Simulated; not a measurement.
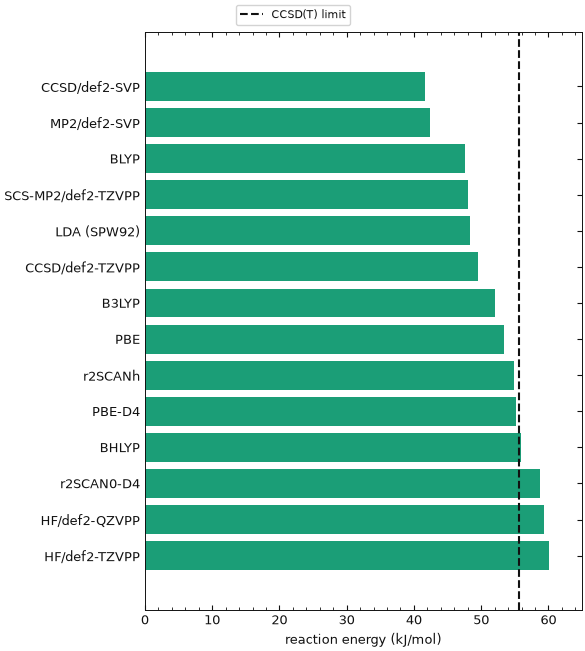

Electronic reaction energy of CH₃BrGe ([CH3][Ge][Br]) [singlet] + H₂O (O) → CH₄GeO ([CH3][Ge][OH]) [singlet] + HBr (Br) (SMILES in brackets) at several levels (functionals in def2-TZVPP unless a basis is named), isolated molecules at PBE0-D4 triple-zeta geometries, minima by their frequencies, no zero-point or thermal terms. The line is frozen-core CCSD(T) at the basis limit (MP2 extrapolated from triple and quadruple zeta, plus CCSD(T) less MP2 in a smaller set). No dispersion term is added to BLYP, B3LYP, PBE, r2SCANh and BHLYP. The distance of CCSD/def2-SVP, MP2/def2-SVP, SCS-MP2/def2-TZVPP and CCSD/def2-TZVPP to the limit includes basis error. The limit lies 7.3 kJ/mol from CCSD(T)/def2-TZVPP, so the line itself is uncertain by a part of that.

### What do zero-point energy and temperature add?

Zero-point change −6.9 kJ/mol; at 298.15 K and 1 bar the CCSD(T) limit plus thermal terms gives an enthalpy of reaction of 47.3 and a free energy of 50.0 kJ/mol (harmonic PBE0-D4 modes, ideal gas).

### Give the values.

```csv
level,kJ/mol,less CCSD(T) limit
CCSD/def2-SVP,41.6,−14.0
MP2/def2-SVP,42.4,−13.2
BLYP,47.6,−8.0
SCS-MP2/def2-TZVPP,48.1,−7.5
LDA (SPW92),48.4,−7.3
CCSD/def2-TZVPP,49.5,−6.1
B3LYP,52.1,−3.5
PBE,53.5,−2.2
r2SCANh,54.9,−0.7
PBE-D4,55.2,−0.4
BHLYP,55.9,0.3
r2SCAN0-D4,58.7,3.1
HF/def2-QZVPP,59.3,3.7
HF/def2-TZVPP,60.1,4.5
CCSD(T) limit,55.6,0.0
```

Note: no scalar relativity up to krypton; outer-core shells are correlated without core-valence functions, which makes the correlated values less sure.
